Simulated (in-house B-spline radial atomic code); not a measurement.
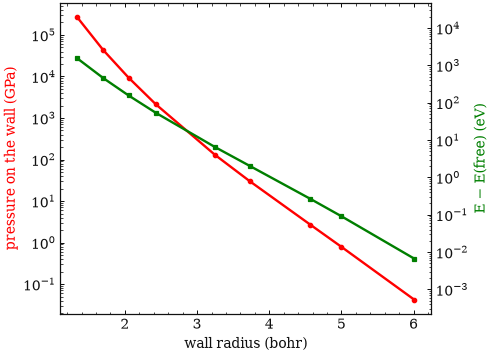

The rhenium ion Re³⁺; electrons: [Xe] 4f14 5d4. It is put inside a hard spherical wall of varying radius. Level of theory: non-relativistic Hartree-Fock, average of configuration, point nucleus, hard spherical wall, basis-set limit. Computed with an in-house B-spline radial code. The runs are spin-unpolarised. The plot shows the pressure on the wall (left axis) and the energy above the free species (right axis).

> Read the pressure and the energy cost of confinement.

The pressure grows from 0.042 GPa at 6.01 bohr through 130 GPa at 3.25 bohr to 270000 GPa at 1.34 bohr, and the energy above the free species from 0.00662 eV through 6.45 eV to 1537 eV. The pressure is −dE/dV with V = 4πR³/3.

Run times: 11 timed runs behind this took 0.15 to 0.24 s of wall time each (median 0.19 s), on one thread (processor not recorded).
